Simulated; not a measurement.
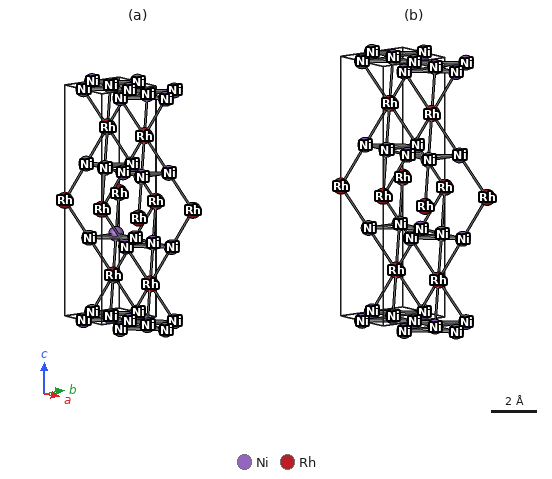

The structure of solid Ni3Rh (a generated structure, set up in R-3m) (coarse preliminary run) before (left) and after (right) a relaxation, at one scale.

The picture is a ball-and-stick view of the conventional cell (3 times the calculation's cell), repeated 2 × 1 × 1 with one cell outlined, seen slightly off an axis. Lengths and directions refer to the drawn axes.

Theory: DFT PBE, scalar-relativistic, plane waves, PAW. (plane-wave cutoff 420 eV; k-point mesh 6 × 6 × 6; occupations gaussian; smearing width 0.1 eV; collinear spin; cell and atoms relaxed; force threshold 0.04 eV/Å; at most 70 steps)

What changed between the two?

No atom moves by more than 0.005 Å relative to the cell. Cell: a = b 4.163 → 4.756 Å (+14.3 %), c 10.551 → 11.859 Å (+12.4 %). Volume +46.7 %. Near-neighbour distances that change, for instance: Ni–Ni 2.081 → 2.378 Å, Ni–Rh 2.130 → 2.407 Å. The space group stays R-3m (No. 166). The energy falls by 1094 meV per atom in 6 accepted moves (8 points after the start). All forces vanish by symmetry, so only the cell relaxes. The pressure goes from 81.93 to 0.21 GPa. The SCF was repeated twice at an unchanged geometry on a basis and grid sized afresh for the cell, which shifted the energy by 40.5 meV per atom at most. Cost: 19 s on 4 threads of Intel(R) Xeon(R) 6975P-C (Granite Rapids), with other jobs on the host, peak memory 0.61 GiB.
